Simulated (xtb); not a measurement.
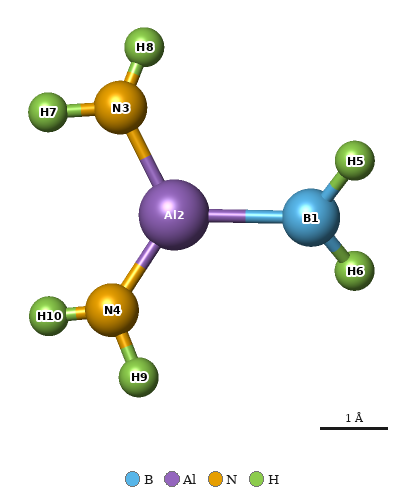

The starting structure (ball-and-stick view, seen on its broad side; atoms are numbered from 1 in the order of the input). Sticks mark near contacts.

## Geometry relaxation, with input and output: AlBN2H6 (part 1 of 4)

- system: AlBN2H6
- method: GFN2-xTB (xtb 6.7.1)

Output:
```
* xtb version 6.7.1
   ID    Z sym.   atoms
    1    5 B      1
    2   13 Al     2
    3    7 N      3, 4
    4    1 H      5-10

           -------------------------------------------------
          |                Calculation Setup                |
           -------------------------------------------------

          program call               : xtb mol.xyz --gfn 2 -u 0 --ohess normal --parallel 1
          coordinate file            : mol.xyz
          omp threads                :                     1

           -------------------------------------------------
          |                 G F N 2 - x T B                 |
           -------------------------------------------------

      * Hamiltonian:
        H0-scaling (s, p, d)           1.850000    2.230000    2.230000
        zeta-weighting                 0.500000
      * Dispersion:
        s8                             2.700000
        a1                             0.520000
        a2                             5.000000
        s9                             5.000000
      * Repulsion:
        kExp                           1.500000    1.000000
        rExp                           1.000000
      * Coulomb:
        alpha                          2.000000
        third order                    shell-resolved
        anisotropic                    true
        a3                             3.000000
        a5                             4.000000
        cn-shift                       1.200000
        cn-exp                         4.000000
        max-rad                        5.000000

          ...................................................
          :                      SETUP                      :
          :.................................................:
          :  # basis functions                  28          :
          :  # atomic orbitals                  27          :
          :  # shells                           15          :
          :  # electrons                        22          :
          :  max. iterations                   250          :
          :  Hamiltonian                  GFN2-xTB          :
          :  restarted?                      false          :
          :  GBSA solvation                  false          :
          :  PC potential                    false          :
          :  electronic temp.          300.0000000     K    :
          :  accuracy                    1.0000000          :
          :  -> integral cutoff          0.2500000E+02      :
          :  -> integral neglect         0.1000000E-07      :
          :  -> SCF convergence          0.1000000E-05 Eh   :
          :  -> wf. convergence          0.1000000E-03 e    :
          :  Broyden damping             0.4000000          :
          :  net charge                          0          :
          :  unpaired electrons                  0          :
          ...................................................

 iter      E             dE          RMSdq      gap      omega  full diag
   1    -11.1052884 -0.111053E+02  0.135E+01    2.19       0.0  T
   2    -11.2417632 -0.136475E+00  0.862E+00    0.99       1.0  T
   3    -11.2444993 -0.273612E-02  0.484E+00    2.32       1.0  T
   4    -11.3020670 -0.575677E-01  0.259E+00    1.67       1.0  T
   5    -11.3083900 -0.632295E-02  0.102E+00    1.87       1.0  T
   6    -11.3106565 -0.226655E-02  0.312E-01    2.01       1.0  T
   7    -11.3108474 -0.190881E-03  0.174E-01    1.97       1.0  T
   8    -11.3108667 -0.193034E-04  0.725E-02    1.97       1.0  T
   9    -11.3108693 -0.257339E-05  0.389E-02    1.98       1.0  T
  10    -11.3108713 -0.198670E-05  0.108E-02    1.97       2.9  T
  11    -11.3108714 -0.102310E-06  0.438E-03    1.97       7.2  T
  12    -11.3108714 -0.235200E-07  0.682E-04    1.97      46.3  T
  13    -11.3108714  0.281279E-09  0.905E-04    1.97      35.0  T

   *** convergence criteria satisfied after 13 iterations ***

         #    Occupation            Energy/Eh            Energy/eV
      -------------------------------------------------------------
         1        2.0000           -0.5720042             -15.5650
       ...           ...                  ...                  ...
         5        2.0000           -0.4785937             -13.0232
         6        2.0000           -0.4627084             -12.5909
         7        2.0000           -0.4200569             -11.4303
         8        2.0000           -0.4100227             -11.1573
         9        2.0000           -0.3697224             -10.0607
        10        2.0000           -0.3541033              -9.6356
        11        2.0000           -0.3469865              -9.4420 (HOMO)
        12                         -0.2744723              -7.4688 (LUMO)
        13                         -0.1655618              -4.5052
        14                         -0.0929656              -2.5297
        15                         -0.0331705              -0.9026
        16                         -0.0093138              -0.2534
       ...                                ...                  ...
        27                          1.0258613              27.9151
      -------------------------------------------------------------
                  HL-Gap            0.0725142 Eh            1.9732 eV
             Fermi-level           -0.3107294 Eh           -8.4554 eV

 SCC (total)                   0 d,  0 h,  0 min,  0.010 sec
 SCC setup                      ...        0 min,  0.000 sec (  1.308%)
 Dispersion                     ...        0 min,  0.000 sec (  0.613%)
 classical contributions        ...        0 min,  0.000 sec (  0.237%)
 integral evaluation            ...        0 min,  0.001 sec ( 15.001%)
 iterations                     ...        0 min,  0.005 sec ( 52.646%)
 molecular gradient             ...        0 min,  0.003 sec ( 28.756%)
 printout                       ...        0 min,  0.000 sec (  1.303%)

         :::::::::::::::::::::::::::::::::::::::::::::::::::::
         ::                     SUMMARY                     ::
         :::::::::::::::::::::::::::::::::::::::::::::::::::::
         :: total energy             -11.179662132140 Eh    ::
         :: gradient norm              0.131202478068 Eh/a0 ::
         :: HOMO-LUMO gap              1.973212558795 eV    ::
         ::.................................................::
         :: SCC energy               -11.310863731519 Eh    ::
         :: -> isotropic ES            0.065019806601 Eh    ::
         :: -> anisotropic ES          0.008311609750 Eh    ::
         :: -> anisotropic XC          0.001132395518 Eh    ::
         :: -> dispersion             -0.003929008524 Eh    ::
         :: repulsion energy           0.131201599379 Eh    ::
         :: add. restraining           0.000000000000 Eh    ::
         :: total charge               0.000000000000 e     ::
         :::::::::::::::::::::::::::::::::::::::::::::::::::::

      -----------------------------------------------------------
     |                   =====================                   |
     |                        A N C O P T                        |
     |                   =====================                   |
     |               Approximate Normal Coordinate               |
     |                Rational Function Optimizer                |
      -----------------------------------------------------------
      -----------------------------------------------------------
     |                   =====================                   |
     |                        A N C O P T                        |
     |                   =====================                   |
     |               Approximate Normal Coordinate               |
     |                Rational Function Optimizer                |
      -----------------------------------------------------------

          ...................................................
          :                      SETUP                      :
          :.................................................:
          :   optimization level            normal          :
          :   max. optcycles                   200          :
          :   ANC micro-cycles                  20          :
          :   degrees of freedom                24          :
          :.................................................:
          :   RF solver                   davidson          :
          :   write xtbopt.log                true          :
          :   linear?                        false          :
          :   energy convergence         0.5000000E-05 Eh   :
          :   grad. convergence          0.1000000E-02 Eh/α :
          :   maxmium RF displ.          1.0000000          :
          :   Hlow (freq-cutoff)         0.1000000E-01      :
          :   Hmax (freq-cutoff)         5.0000000          :
          :   S6 in model hess.         20.0000000          :
          ...................................................

generating ANC from exact Hessian ...
Using Lindh-Hessian (1995)
 Shifting diagonal of input Hessian by    9.0457560939392924E-003
 Lowest  eigenvalues of input Hessian
    0.000000    0.000000    0.000000    0.000000    0.000000    0.000000
    0.010000    0.011556    0.012728    0.015755    0.017936    0.019203
    0.022689    0.028309    0.042138    0.048652    0.067256    0.091953
 Highest eigenvalues
    0.656601    0.755737    1.137824    1.298047    1.443699    1.702419

........................................................................
.............................. CYCLE    1 ..............................
........................................................................

 iter      E             dE          RMSdq      gap      omega  full diag
   1    -11.3108714 -0.113109E+02  0.133E-04    1.97       0.0  T
   2    -11.3108714 -0.106049E-10  0.810E-05    1.97     390.4  T
   3    -11.3108714 -0.151257E-10  0.275E-05    1.97    1148.1  T
     SCC iter.                  ...        0 min,  0.002 sec
     gradient                   ...        0 min,  0.003 sec
 * total energy  :   -11.1796621 Eh     change       -0.1224512E-08 Eh
   gradient norm :     0.1312019 Eh/α   predicted     0.0000000E+00 (-100.00%)
   displ. norm   :     0.2878613 α      lambda       -0.1941832E-01
   maximum displ.:     0.1526441 α      in ANC's #7, #11, #16, ...

........................................................................
.............................. CYCLE    2 ..............................
........................................................................

 iter      E             dE          RMSdq      gap      omega  full diag
   1    -11.3203676 -0.113204E+02  0.182E+00    2.03       0.0  T
   2    -11.3213210 -0.953397E-03  0.821E-01    2.00       1.0  T
   3    -11.3213280 -0.701748E-05  0.388E-01    2.00       1.0  T
   4    -11.3213230  0.496320E-05  0.197E-01    1.98       1.0  T
   5    -11.3213523 -0.292909E-04  0.673E-02    1.99       1.0  T
   6    -11.3213550 -0.264221E-05  0.305E-02    1.99       1.0  T
   7    -11.3213550 -0.502115E-07  0.153E-02    1.99       2.1  T
   8    -11.3213551 -0.840038E-07  0.281E-03    1.99      11.2  T
   9    -11.3213551 -0.892447E-08  0.915E-04    1.99      34.6  T
  10    -11.3213551 -0.388802E-09  0.171E-04    1.99     185.1  T
     SCC iter.                  ...        0 min,  0.003 sec
     gradient                   ...        0 min,  0.003 sec
 * total energy  :   -11.1920114 Eh     change       -0.1234923E-01 Eh
   gradient norm :     0.0513087 Eh/α   predicted    -0.1051370E-01 ( -14.86%)
   displ. norm   :     0.3635023 α      lambda       -0.8435146E-02
   maximum displ.:     0.2546138 α      in ANC's #7, #2, #5, ...

........................................................................
.............................. CYCLE    3 ..............................
........................................................................

 iter      E             dE          RMSdq      gap      omega  full diag
   1    -11.3289572 -0.113290E+02  0.342E+00    2.00       0.0  T
   2    -11.3296769 -0.719703E-03  0.191E+00    1.97       1.0  T
   3    -11.3296942 -0.172267E-04  0.483E-01    1.95       1.0  T
   4    -11.3297021 -0.795807E-05  0.182E-01    1.97       1.0  T
   5    -11.3297261 -0.239984E-04  0.466E-02    1.96       1.0  T
   6    -11.3297250  0.114813E-05  0.418E-02    1.97       1.0  T
   7    -11.3297268 -0.183650E-05  0.133E-02    1.97       2.4  T
   8    -11.3297268 -0.291238E-07  0.390E-03    1.97       8.1  T
   9    -11.3297268 -0.345711E-08  0.115E-03    1.97      27.5  T
  10    -11.3297268 -0.252758E-08  0.282E-04    1.97     112.3  T
  11    -11.3297268 -0.103908E-09  0.139E-04    1.97     227.9  T
     SCC iter.                  ...        0 min,  0.003 sec
     gradient                   ...        0 min,  0.003 sec
 * total energy  :   -11.1919128 Eh     change        0.9853778E-04 Eh
   gradient norm :     0.0476814 Eh/α   predicted    -0.4774858E-02 (*******%)
   displ. norm   :     0.2146521 α      lambda       -0.4802529E-02
   maximum displ.:     0.1538268 α      in ANC's #7, #2, #5, ...

........................................................................
.............................. CYCLE    4 ..............................
........................................................................

 iter      E             dE          RMSdq      gap      omega  full diag
   1    -11.3267330 -0.113267E+02  0.204E+00    2.00       0.0  T
   2    -11.3269871 -0.254161E-03  0.114E+00    2.00       1.0  T
   3    -11.3269729  0.142128E-04  0.284E-01    2.01       1.0  T
   4    -11.3270009 -0.279566E-04  0.135E-01    2.00       1.0  T
   5    -11.3270080 -0.712071E-05  0.298E-02    2.00       1.1  T
   6    -11.3270080  0.211955E-07  0.208E-02    2.00       1.5  T
   7    -11.3270082 -0.236530E-06  0.787E-03    2.00       4.0  T
   8    -11.3270082 -0.232596E-07  0.204E-03    2.00      15.5  T
   9    -11.3270082 -0.260620E-08  0.101E-03    2.00      31.4  T
  10    -11.3270082 -0.795502E-09  0.247E-04    2.00     127.9  T
  11    -11.3270082 -0.246381E-10  0.830E-05    2.00     381.1  T
     SCC iter.                  ...        0 min,  0.003 sec
     gradient                   ...        0 min,  0.003 sec
 * total energy  :   -11.1945085 Eh     change       -0.2595645E-02 Eh
   gradient norm :     0.0072918 Eh/α   predicted    -0.2511900E-02 (  -3.23%)
   displ. norm   :     0.0707841 α      lambda       -0.1781295E-03
   maximum displ.:     0.0454980 α      in ANC's #2, #5, #3, ...

........................................................................
.............................. CYCLE    5 ..............................
........................................................................

 iter      E             dE          RMSdq      gap      omega  full diag
   1    -11.3265138 -0.113265E+02  0.523E-01    2.01       0.0  T
   2    -11.3265170 -0.316577E-05  0.358E-01    2.01       1.0  T
   3    -11.3265123  0.468868E-05  0.554E-02    2.00       1.0  T
   4    -11.3265183 -0.605691E-05  0.264E-02    2.01       1.2  T
   5    -11.3265185 -0.107327E-06  0.123E-02    2.01       2.6  T
   6    -11.3265186 -0.146126E-06  0.506E-03    2.01       6.3  T
   7    -11.3265186 -0.980683E-08  0.756E-04    2.01      41.8  T
   8    -11.3265186 -0.117796E-09  0.411E-04    2.01      77.0  T
     SCC iter.                  ...        0 min,  0.003 sec
     gradient                   ...        0 min,  0.003 sec
 * total energy  :   -11.1946137 Eh     change       -0.1052018E-03 Eh
   gradient norm :     0.0040894 Eh/α   predicted    -0.8951132E-04 ( -14.91%)
   displ. norm   :     0.0407463 α      lambda       -0.6448841E-04
   maximum displ.:     0.0227690 α      in ANC's #12, #2, #9, ...

........................................................................
.............................. CYCLE    6 ..............................
........................................................................
```

The xtb run behind this (10 atoms in its input) took 0.58 s (wall time) on one thread of Intel Xeon at 2.7 GHz. The command was `xtb mol.xyz --gfn 2 -u 0 --ohess normal --parallel 1 > out.txt`. The host was shared, so the time is rough.
